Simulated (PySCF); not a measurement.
# C₉H₂₀GeN₂: magnetic properties

Aim: compute the magnetic properties of C₉H₂₀GeN₂ (`CC(C)[N]([GeH3])N=C1CCCCC1`).

Programs: PySCF 2.14.0, with routines of our own; each step states its level. All values are computed. Atoms count from 0.

## Step 1: The system as given

32 atoms, charge 0, multiplicity 1; geometry from: GFN2-xTB.

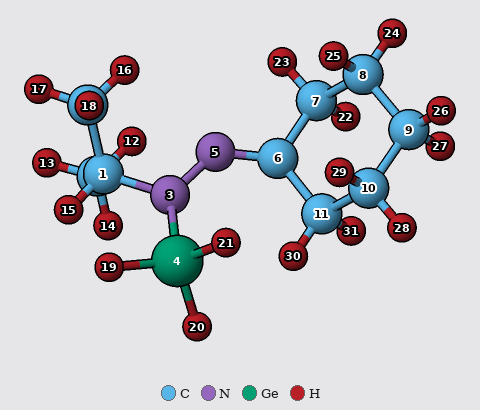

The starting geometry (carbon blue, nitrogen purple, germanium teal, hydrogen red).

## Step 2: Magnetic properties: GIAO B3LYP/pcSseg-1

Job settings and geometry (Å):

```
{"job": {"kind": "mag", "xc": "B3LYP", "basis": "pcSseg-1", "isotopologues": 0}, "charge": 0, "multiplicity": 1}
C     -3.002948     1.535182    -0.713819
C     -2.692083     0.563439     0.421605
C     -2.458271     1.305047     1.734225
N     -1.532108    -0.261161     0.075921
Ge    -1.699165    -2.086170     0.207429
N     -0.438951     0.519966    -0.062631
C      0.689228     0.202682    -0.535863
C      1.747151     1.272555    -0.506434
C      2.929561     0.787131     0.337122
C      3.476530    -0.526539    -0.213514
C      2.382309    -1.589693    -0.257296
C      1.199160    -1.099038    -1.093966
H     -2.162668     2.209259    -0.857469
H     -3.892604     2.114705    -0.480448
H     -3.172031     0.987947    -1.639095
H     -3.542931    -0.118822     0.539981
H     -1.568621     1.922034     1.644455
H     -3.311431     1.934980     1.971143
H     -2.308567     0.591057     2.542176
H     -2.955982    -2.305910     0.996448
H     -1.840323    -2.753637    -1.142604
H     -0.532636    -2.687024     0.937593
H      2.091260     1.478455    -1.524015
H      1.328754     2.188110    -0.088094
H      3.715197     1.545771     0.345942
H      2.594188     0.637432     1.365943
H      4.304095    -0.874664     0.408924
H      3.862142    -0.364402    -1.223411
H      2.778344    -2.516647    -0.679782
H      2.040485    -1.801775     0.760061
H      0.417985    -1.862619    -1.137290
H      1.539712    -0.916047    -2.118220
```

With the program's defaults for keys left out, this is: GIAO B3LYP/pcSseg-1 magnetisability, rotational g tensor and spin-rotation constants, non-relativistic, gas phase.

Started as:

```console
$ OMP_NUM_THREADS=1 python excited_run.py task.json out
```

One launch serves the whole session: the jobs run in the order shown.

What it wrote:

```text
coarse grid: 113720 points
cycle   1  E = -2541.1130503863  dE =  7.506e-01  |g| = 1.077e+00  |ddm| = 5.155e+00
cycle   2  E = -2541.0360571504  dE =  7.699e-02  |g| = 1.205e+00  |ddm| = 1.606e+00
cycle   3  E = -2541.2492971552  dE = -2.132e-01  |g| = 1.472e-01  |ddm| = 1.065e+00
cycle   4  E = -2541.2524311578  dE = -3.134e-03  |g| = 8.994e-02  |ddm| = 2.215e-01
cycle   5  E = -2541.2540208514  dE = -1.590e-03  |g| = 2.894e-02  |ddm| = 1.075e-01
cycle   6  E = -2541.2542092343  dE = -1.884e-04  |g| = 6.317e-03  |ddm| = 3.043e-02
cycle   7  E = -2541.2542185583  dE = -9.324e-06  |g| = 1.141e-03  |ddm| = 7.954e-03
final grid: 243336 points
cycle   8  E = -2541.2541207466  dE = -4.189e-08  |g| = 1.536e-03  |ddm| = 5.511e-03
cycle   9  E = -2541.2541198642  dE =  8.824e-07  |g| = 2.503e-03  |ddm| = 4.049e-03
cycle  10  E = -2541.2541212649  dE = -1.401e-06  |g| = 3.375e-04  |ddm| = 2.536e-03
cycle  11  E = -2541.2541212899  dE = -2.502e-08  |g| = 8.680e-05  |ddm| = 4.011e-04
cycle  12  E = -2541.2541212915  dE = -1.573e-09  |g| = 2.136e-05  |ddm| = 9.463e-05
cycle  13  E = -2541.2541212916  dE = -8.004e-11  |g| = 4.104e-06  |ddm| = 2.038e-05
converged SCF energy = -2541.2541212916

Magnetisability tensor (1e-30 J/T^2)
    -2145.09       35.02      -83.17
       35.02    -2262.64       19.92
      -83.17       19.92    -2227.66
isotropic -2211.80   principal values   -2307.95  -2236.17  -2091.27
isotropic susceptibility -133.198 1e-6 cm^3/mol

Inertial axes            a          b          c
rot. const./GHz      0.9383     0.4576     0.3452
chi total          -127.747   -136.395   -135.451
chi diamagnetic   -1475.445  -2838.153  -3643.335
chi paramagnetic   1347.699   2701.758   3507.884
quadrupole/D A        5.581     -2.771     -2.810
g nuclear            0.5794     0.5766     0.5655
g electronic        -0.5940    -0.5808    -0.5688
g total             -0.0147    -0.0042    -0.0033

Spin-rotation constants (kHz, H = +C I.J)
atom  isotope        aa         bb         cc
  3    14N        0.062      0.049      0.026
  5    14N        0.283      0.088      0.024
 12     1H       -0.014     -0.026     -0.038
 13     1H       -0.025     -0.027     -0.040
 14     1H       -0.107     -0.033     -0.003
 15     1H        0.011     -0.027     -0.040
 16     1H       -0.006     -0.028     -0.036
 17     1H       -0.034     -0.025     -0.040
 18     1H       -0.110     -0.027     -0.007
 19     1H        0.020     -0.042     -0.025
 20     1H       -0.076     -0.028      0.005
 21     1H       -0.025     -0.030     -0.015
 22     1H       -0.074     -0.050      0.003
 23     1H       -0.086      0.012     -0.037
 24     1H       -0.017     -0.024     -0.038
 25     1H       -0.080     -0.053      0.004
 26     1H       -0.041     -0.043     -0.016
 27     1H       -0.067     -0.053     -0.001
 28     1H       -0.087      0.004     -0.034
 29     1H       -0.079     -0.051      0.001
 30     1H       -0.013     -0.019     -0.040
 31     1H       -0.077     -0.052      0.003
  0    13C*       0.170      0.074      0.049
  1    13C*       0.181      0.104      0.084
  4   73Ge*      -0.273     -0.113     -0.104
  6    13C*       0.385      0.193      0.069
  7    13C*       0.177      0.085      0.069
  8    13C*       0.168      0.080      0.060
  9    13C*       0.172      0.080      0.055
 10    13C*       0.165      0.081      0.059
 11    13C*       0.180      0.079      0.055
* in the singly substituted isotopologue
```

Wall time 8.5 min (1 thread of AMD EPYC, shared host); peak memory 2.1 GiB.

From this job:

```tsv
quantity	value
magnetisability	-2212·10⁻³⁰ J/T²
molar susceptibility	-133.2·10⁻⁶ cm³/mol
rotational g (a, b, c)	-0.0147, -0.0042, -0.0033
```

The fields below are evaluated on a grid from the run's orbitals.

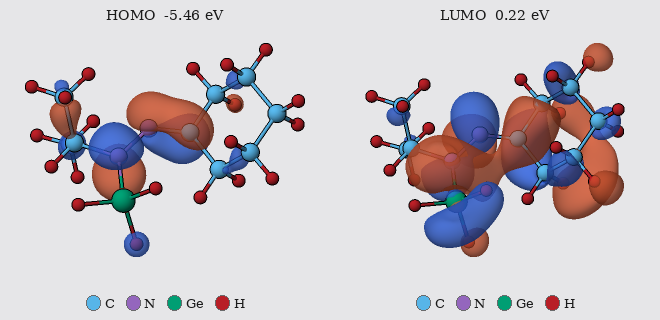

B3LYP/pcSseg-1 orbitals near the gap, drawn at the value that encloses 70 % of each; the two colours are the two signs.

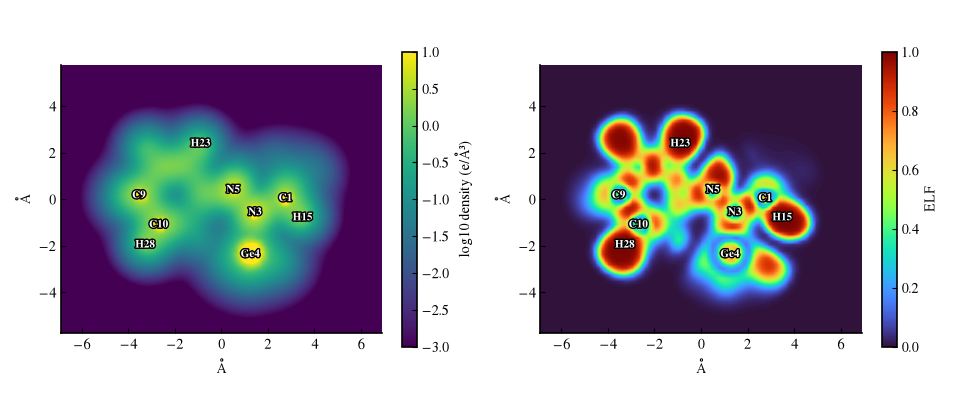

Density (left) and ELF (right) in a plane through or near 9 of the atoms.

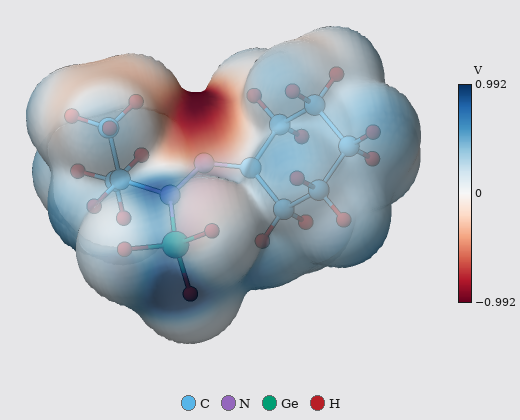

The potential that a unit positive charge feels on the 0.002 e/bohr³ surface, from -0.99 to 0.88 V.

## Step 3: Magnetic properties: GIAO B97-2/6-31G

The job, as its differences from that of step 2:

```diff
@@ -1,2 +1,2 @@
-{"job": {"kind": "mag", "xc": "B3LYP", "basis": "pcSseg-1", "isotopologues": 0}, "charge": 0, "multiplicity": 1}
+{"job": {"kind": "mag", "xc": "B97-2", "basis": "6-31G"}, "charge": 0, "multiplicity": 1}
 C     -3.002948     1.535182    -0.713819
```

Level: GIAO B97-2/6-31G magnetisability, rotational g tensor and spin-rotation constants, non-relativistic, gas phase.

What it wrote:

```text
coarse grid: 113720 points
cycle   1  E = -2541.2807155822  dE =  9.351e-01  |g| = 5.182e-01  |ddm| = 5.213e+00
cycle   2  E = -2541.2635945739  dE =  1.712e-02  |g| = 5.818e-01  |ddm| = 1.421e+00
cycle   3  E = -2541.3565158828  dE = -9.292e-02  |g| = 7.244e-02  |ddm| = 7.836e-01
cycle   4  E = -2541.3569708932  dE = -4.550e-04  |g| = 5.633e-02  |ddm| = 1.386e-01
cycle   5  E = -2541.3577239064  dE = -7.530e-04  |g| = 1.011e-02  |ddm| = 7.833e-02
cycle   6  E = -2541.3577466824  dE = -2.278e-05  |g| = 2.023e-03  |ddm| = 1.468e-02
cycle   7  E = -2541.3577477573  dE = -1.075e-06  |g| = 4.544e-04  |ddm| = 4.005e-03
final grid: 243336 points
cycle   8  E = -2541.3576598768  dE = -1.982e-07  |g| = 6.073e-04  |ddm| = 3.894e-03
cycle   9  E = -2541.3576597694  dE =  1.073e-07  |g| = 9.092e-04  |ddm| = 2.052e-03
cycle  10  E = -2541.3576599651  dE = -1.956e-07  |g| = 9.251e-05  |ddm| = 1.231e-03
cycle  11  E = -2541.3576599668  dE = -1.723e-09  |g| = 2.127e-05  |ddm| = 1.157e-04
cycle  12  E = -2541.3576599669  dE = -5.957e-11  |g| = 1.441e-05  |ddm| = 4.004e-05
converged SCF energy = -2541.3576599669

Magnetisability tensor (1e-30 J/T^2)
    -2188.56       38.31      -86.24
       38.31    -2333.88       23.03
      -86.24       23.03    -2282.21
isotropic -2268.22   principal values   -2374.04  -2295.69  -2134.91
isotropic susceptibility -136.595 1e-6 cm^3/mol

Inertial axes            a          b          c
rot. const./GHz      0.9383     0.4576     0.3452
chi total          -130.312   -140.683   -138.790
chi diamagnetic   -1471.254  -2834.178  -3639.111
chi paramagnetic   1340.943   2693.495   3500.321
quadrupole/D A        5.478     -2.507     -2.971
g nuclear            0.5794     0.5766     0.5655
g electronic        -0.5911    -0.5790    -0.5676
g total             -0.0117    -0.0025    -0.0021

Spin-rotation constants (kHz, H = +C I.J)
atom  isotope        aa         bb         cc
  3    14N        0.052      0.043      0.022
  5    14N        0.264      0.078      0.021
 12     1H       -0.021     -0.029     -0.040
 13     1H       -0.032     -0.030     -0.042
 14     1H       -0.111     -0.036     -0.006
 15     1H        0.003     -0.030     -0.041
 16     1H       -0.013     -0.031     -0.038
 17     1H       -0.041     -0.027     -0.042
 18     1H       -0.115     -0.029     -0.010
 19     1H        0.015     -0.046     -0.027
 20     1H       -0.080     -0.033      0.003
 21     1H       -0.029     -0.035     -0.017
 22     1H       -0.080     -0.052      0.001
 23     1H       -0.092      0.007     -0.038
 24     1H       -0.025     -0.027     -0.040
 25     1H       -0.085     -0.055      0.001
 26     1H       -0.048     -0.045     -0.018
 27     1H       -0.073     -0.056     -0.003
 28     1H       -0.092     -0.000     -0.036
 29     1H       -0.083     -0.052     -0.002
 30     1H       -0.020     -0.023     -0.042
 31     1H       -0.080     -0.054     -0.000
  0    13C*       0.139      0.061      0.040
  1    13C*       0.149      0.087      0.072
  4   73Ge*      -0.203     -0.084     -0.081
  6    13C*       0.339      0.166      0.057
  7    13C*       0.145      0.069      0.056
  8    13C*       0.135      0.064      0.048
  9    13C*       0.138      0.064      0.044
 10    13C*       0.134      0.065      0.048
 11    13C*       0.149      0.064      0.043
* in the singly substituted isotopologue
```

Run time: 3 min. Hardware: 1 thread of AMD EPYC, shared host; peak memory 1.2 GiB.

Key values:

```tsv
quantity	value
magnetisability	-2268·10⁻³⁰ J/T²
molar susceptibility	-136.6·10⁻⁶ cm³/mol
rotational g (a, b, c)	-0.0117, -0.0025, -0.0021
```

## Step 4: Magnetic properties: GIAO BLYP/3-21G

Job settings and geometry (Å):

```
{"job": {"kind": "mag", "xc": "BLYP", "basis": "3-21G", "scf": {"max_cycle": 50}}, "charge": 0, "multiplicity": 1}
C     -2.912860     1.489127    -0.692404
C     -2.611321     0.546536     0.408957
C     -2.384523     1.265896     1.682198
N     -1.486145    -0.253326     0.073643
Ge    -1.648190    -2.023585     0.201206
N     -0.425782     0.504367    -0.060752
C      0.668551     0.196602    -0.519787
C      1.694736     1.234378    -0.491241
C      2.841674     0.763517     0.327008
C      3.372234    -0.510743    -0.207109
C      2.310840    -1.542002    -0.249577
C      1.163185    -1.066067    -1.061147
H     -2.097788     2.142981    -0.831745
H     -3.775826     2.051264    -0.466035
H     -3.076870     0.958309    -1.589922
H     -3.436643    -0.115257     0.523782
H     -1.521562     1.864373     1.595121
H     -3.212088     1.876931     1.912009
H     -2.239310     0.573325     2.465911
H     -2.867303    -2.236733     0.966555
H     -1.785113    -2.671028    -1.108326
H     -0.516657    -2.606413     0.909465
H      2.028522     1.434101    -1.478295
H      1.288891     2.122467    -0.085451
H      3.603741     1.499398     0.335564
H      2.516362     0.618309     1.324965
H      4.174972    -0.848424     0.396656
H      3.746278    -0.353470    -1.186709
H      2.694994    -2.441148    -0.659389
H      1.979270    -1.747722     0.737259
H      0.405445    -1.806740    -1.103171
H      1.493521    -0.888566    -2.054673
```

Level: GIAO BLYP/3-21G magnetisability, rotational g tensor and spin-rotation constants, non-relativistic, gas phase.

What it wrote:

```text
final grid: 243336 points
cycle   1  E = -2528.4102376677  dE =  7.302e-02  |g| = 8.116e-01  |ddm| = 5.587e+00
cycle   2  E = -2528.2247681512  dE =  1.855e-01  |g| = 1.158e+00  |ddm| = 2.763e+00
cycle   3  E = -2528.5849946235  dE = -3.602e-01  |g| = 1.242e-01  |ddm| = 1.813e+00
cycle   4  E = -2528.5869083444  dE = -1.914e-03  |g| = 1.000e-01  |ddm| = 3.035e-01
cycle   5  E = -2528.5890831822  dE = -2.175e-03  |g| = 2.769e-02  |ddm| = 1.556e-01
cycle   6  E = -2528.5892877351  dE = -2.046e-04  |g| = 5.881e-03  |ddm| = 4.356e-02
cycle   7  E = -2528.5892955784  dE = -7.843e-06  |g| = 1.898e-03  |ddm| = 9.400e-03
cycle   8  E = -2528.5892963610  dE = -7.826e-07  |g| = 5.869e-04  |ddm| = 2.960e-03
cycle   9  E = -2528.5892964330  dE = -7.192e-08  |g| = 1.433e-04  |ddm| = 9.614e-04
cycle  10  E = -2528.5892964379  dE = -4.983e-09  |g| = 3.765e-05  |ddm| = 2.566e-04
cycle  11  E = -2528.5892964382  dE = -2.924e-10  |g| = 1.990e-05  |ddm| = 8.727e-05
converged SCF energy = -2528.5892964382

Magnetisability tensor (1e-30 J/T^2)
    -2155.83       32.62      -75.83
       32.62    -2292.17       15.77
      -75.83       15.77    -2222.66
isotropic -2223.55   principal values   -2315.85  -2250.35  -2104.46
isotropic susceptibility -133.906 1e-6 cm^3/mol

Inertial axes            a          b          c
rot. const./GHz      0.9972     0.4863     0.3668
chi total          -128.516   -138.164   -135.036
chi diamagnetic   -1394.526  -2677.293  -3435.126
chi paramagnetic   1266.010   2539.129   3300.090
quadrupole/D A        4.443     -2.404     -2.040
g nuclear            0.5794     0.5766     0.5655
g electronic        -0.5931    -0.5801    -0.5687
g total             -0.0137    -0.0036    -0.0033

Spin-rotation constants (kHz, H = +C I.J)
atom  isotope        aa         bb         cc
  3    14N        0.042      0.039      0.019
  5    14N        0.242      0.070      0.017
 12     1H       -0.027     -0.034     -0.047
 13     1H       -0.038     -0.035     -0.049
 14     1H       -0.132     -0.042     -0.007
 15     1H        0.001     -0.036     -0.047
 16     1H       -0.018     -0.037     -0.043
 17     1H       -0.048     -0.031     -0.049
 18     1H       -0.137     -0.034     -0.012
 19     1H        0.017     -0.053     -0.032
 20     1H       -0.092     -0.037      0.003
 21     1H       -0.035     -0.040     -0.021
 22     1H       -0.094     -0.061      0.001
 23     1H       -0.107      0.007     -0.046
 24     1H       -0.030     -0.032     -0.046
 25     1H       -0.100     -0.064      0.001
 26     1H       -0.056     -0.053     -0.022
 27     1H       -0.086     -0.065     -0.004
 28     1H       -0.106     -0.000     -0.042
 29     1H       -0.097     -0.062     -0.002
 30     1H       -0.023     -0.029     -0.049
 31     1H       -0.093     -0.064     -0.001
  0    13C*       0.130      0.058      0.038
  1    13C*       0.137      0.082      0.069
  4   73Ge*      -0.166     -0.074     -0.074
  6    13C*       0.318      0.149      0.052
  7    13C*       0.138      0.065      0.054
  8    13C*       0.128      0.060      0.045
  9    13C*       0.132      0.061      0.040
 10    13C*       0.127      0.062      0.045
 11    13C*       0.141      0.060      0.039
* in the singly substituted isotopologue
```

Wall time 3 min (1 thread of AMD EPYC, shared host); peak memory 0.84 GiB.

All coordinates were scaled by 0.97, so these values belong to a distorted geometry and are kept out of the summary.

## Step 5: The levels compared

```tsv
level	ξ (10⁻³⁰ J/T²)	g(a)	g(b)	gap (eV)	functions	time
GIAO B3LYP/pcSseg-1	-2212	-0.0147	-0.0042	5.67	328	8.5 min
GIAO B97-2/6-31G	-2268	-0.0117	-0.0025	5.88	166	3 min
```

## Step 6: Summary of results

| quantity | value |
| --- | --- |
| magnetisability (step 2, GIAO B3LYP/pcSseg-1) | -2212·10⁻³⁰ J/T² |
| molar susceptibility (step 2, GIAO B3LYP/pcSseg-1) | -133.2·10⁻⁶ cm³/mol |
| rotational g (a, b, c) (step 2, GIAO B3LYP/pcSseg-1) | -0.0147, -0.0042, -0.0033 |
| surface potential, least and greatest | -0.99 V and 0.88 V |
| magnetisability over the levels | -2268 to -2212·10⁻³⁰ J/T² |
| runs | 0 failed, 1 ended on unsound input |

**Reading.** Steps that list no spin-orbit terms leave them out, which matters at and beside the heavy atoms. The magnetisability spreads by 2.5 % over 2 levels, from GIAO B97-2/6-31G (3 min) to GIAO B3LYP/pcSseg-1 (8.5 min); the runs took 3 min to 8.5 min. Two levels can agree by chance, so this spread shows no convergence. Vibrational averaging and real surroundings are missing from these values.
